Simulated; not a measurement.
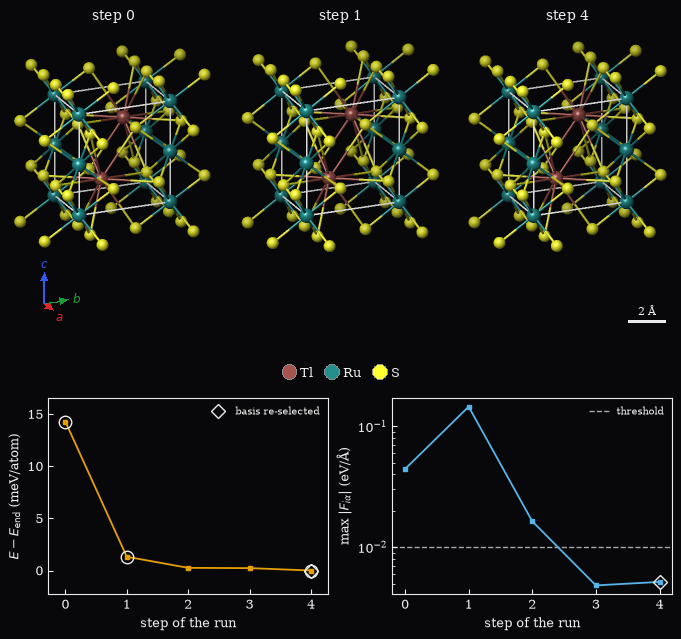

Frames of a relaxation of a crystal of TlRuS$_{3}$ (a generated structure, set up in P6_3/mmc), marked on the history of the run. The picture is a ball-and-stick view of the cell of the calculation, seen slightly off an axis.

Level of theory: DFT PBE, scalar-relativistic, plane waves, PAW.

The input:
```yaml
crystal:
  lattice:
    - [6.583995, 0.0, 0.0]
    - [-3.2919975, 5.70190693, 0.0]
    - [0.0, 0.0, 5.5305558]
  atoms:
    - { symbol: Tl, position: [0.33333333, 0.66666667, 0.75] }
    - { symbol: Tl, position: [0.66666667, 0.33333333, 0.25] }
    - { symbol: Ru, position: [0.0, 0.0, 0.0] }
    - { symbol: Ru, position: [0.0, 0.0, 0.5] }
    - { symbol: S, position: [0.83333333, 0.66666667, 0.75] }
    - { symbol: S, position: [0.33333333, 0.16666667, 0.75] }
    - { symbol: S, position: [0.83333333, 0.16666667, 0.75] }
    - { symbol: S, position: [0.16666667, 0.33333333, 0.25] }
    - { symbol: S, position: [0.66666667, 0.83333333, 0.25] }
    - { symbol: S, position: [0.16666667, 0.83333333, 0.25] }
basis:
  ecutwfc: 420
kpoints:
  mp_grid: { grid: [6, 6, 8] }
hamiltonian:
  xc: pbe
scf:
  occupations: { method: gaussian, width: 0.1 }
output:
  forces: true
  stress: true
  eigenvalues: true
  write_density: true
  write_potential: true
  elf: true
  volumetric_format: npy
relax:
  adjacent_minimum: "off"
  f_tol: 0.01
  max_steps: 80
  cell: { stress_tol: 0.05 }
```

Run as
```bash
dft run input.yaml --threads 1 --pin off --max-ram 2560MiB --backend cpu --events-out ev --progress --plain --runs-dir out
```

### What happens along the run?

The largest moves relative to the cell, 0.055 Å, are those of S5, S6, S7, S8, S9 and S10. S7 goes along [1 −1 0]. Tl and Ru stay in place. The volume changes by +7.3 %, with a = b 6.584 → 6.723 Å (+2.1 %), c 5.531 → 5.689 Å (+2.9 %). Among the contacts that change: Tl1–S10 3.355 → 3.475 Å, Ru3–Ru4 2.765 → 2.845 Å, Tl1–S5 3.292 → 3.362 Å, Ru3–S10 2.350 → 2.362 Å. The space group stays P6_3/mmc (No. 194). Over 3 accepted moves (4 points after the start) the energy falls by 14.3 meV per atom. Largest force component: 0.044 eV/Å at the start, 0.0052 eV/Å at the end. Pressure: 2.91 GPa at the start and −0.01 GPa at the end. At 1 point the geometry stayed and the basis and grid were re-selected for the new cell (energy shift of 0.2 meV per atom at most each time). Energy changes below include the shifts from bases selected anew. From step 0 to 1: S atoms move most (0.07 Å), volume +7.8 %, energy −13.0 meV per atom. From step 1 to 4: volume −0.5 %, energy −1.3 meV per atom.

```
step  E − E(0), meV/atom  largest force component, eV/Å  pressure, GPa  volume, Å³/atom                      note
   0                0.00                         0.0443           2.91           20.762                          
   1              -12.96                         0.1454           0.11           22.387                          
   2              -14.03                         0.0164          -0.08           22.267                          
   3              -14.05                         0.0048          -0.01           22.269                          
   4              -14.28                         0.0052          -0.01           22.269  same geometry, new basis
```

Cost: the PBE cell relaxation behind this (10 atoms in its input) needed 2.4 min of wall time on one thread of Intel Xeon at 2.7 GHz, with a peak memory of 0.69 GiB. The host was shared, and the program was a development build.
